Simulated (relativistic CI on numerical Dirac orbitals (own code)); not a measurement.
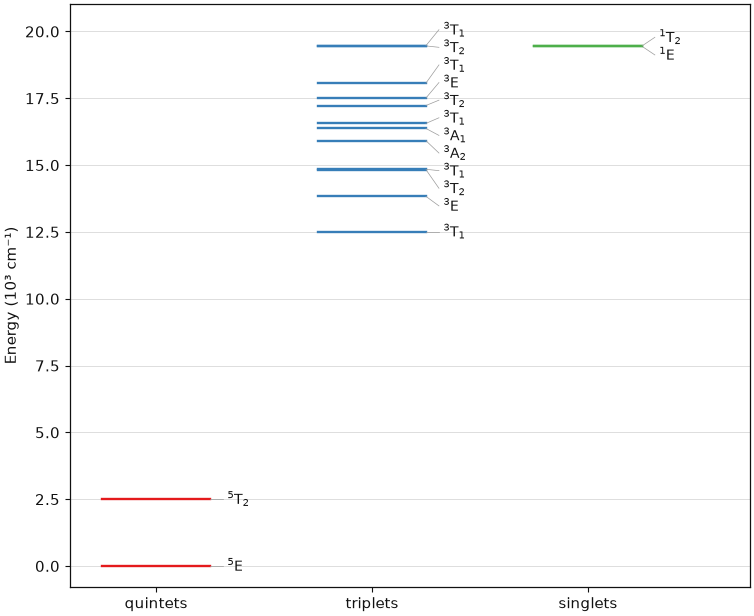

Terms of d⁶ with B = 570 and C = 2,810 cm⁻¹ in a field of Td symmetry with 10Dq = −2,500 cm⁻¹. Parametric ligand-field model of a d shell (Racah B and C, crystal field, no spin-orbit coupling), computed by exact diagonalisation.

Question: Give the ground term and the d–d bands.

Answer: The ground term is ⁵E, high spin, with 3.0 electrons in the e pair. Lowest spin-allowed bands: ⁵T₂ at 2,500 cm⁻¹. Lowest spin-forbidden terms: ³T₁ at 12,500 cm⁻¹ and ³E at 13,800 cm⁻¹.
